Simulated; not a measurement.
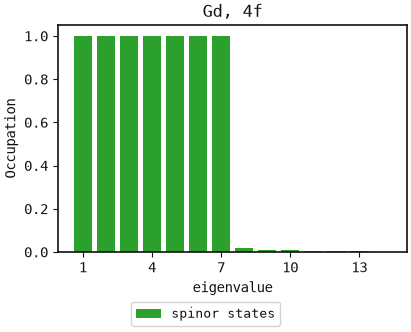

Eigenvalues of the local occupation matrix of the f shell (Löwdin-orthogonalised atomic projectors).

Input of the run:

```
crystal:
  lattice:
    - [1.7722311421, 1.023198127, 6.5397056741]
    - [-1.7722311421, 1.023198127, 6.5397056741]
    - [0.0, -2.046396254, 6.5397056741]
  atoms:
    - { symbol: Rb, position: [0.5, 0.5, 0.5] }
    - { symbol: Gd, position: [0.0, 0.0, 0.0], spin: 7.55, spin_axis: [1.0, 0.0, 0.0] }
    - { symbol: O, position: [0.2748089128, 0.2748089128, 0.2748089128] }
    - { symbol: O, position: [0.7251910872, 0.7251910872, 0.7251910872] }
basis:
  ecutwfc: 420
  ecutrho_ratio: 4
kpoints:
  mp_grid: { grid: [8, 8, 8] }
hamiltonian:
  xc: lda
  hubbard: { sites: [{ species: Gd, l: f, u_eff: 6.0 }] }
scf:
  occupations: { method: gaussian, width: 0.05 }
  lower_state_search: "off"
  convergence: { dr2_threshold: 1.0e-09 }
output:
  forces: true
  stress: true
  eigenvalues: true
  populations: true
  hubbard: { sites: [{ species: Gd, l: f }] }
magnetization:
  noncollinear: true
  spin_orbit: true
checkpoint:
  read: start.run
  write: ck
  compress: false
  write_wavefunctions: false
  write_every: 100000
```

Command:
```bash
dft run input.yaml --threads 4 --pin off --max-ram 9216MiB --backend cpu --events-out ev --progress --plain --runs-dir out
```

### How many states of the shell are filled, counting eigenvalues over 0.6?

Counting eigenvalues over 0.6 as filled, Gd has 7 filled f states (f⁷); the eigenvalues sum to 7.0.

The run is magnetic, with a net spin moment of 6.9 μB a cell, so time reversal doesn't pair the spinor levels. Open shells can settle in several states, and this one need not be the lowest.

Run time: a run of the LDA+U single point with spin-orbit coupling behind this (4 atoms in its input) took 2.2 min of wall time on 4 threads of Arm Neoverse V1, with a peak memory of 1.9 GiB. The host was shared, and the program was a development build.
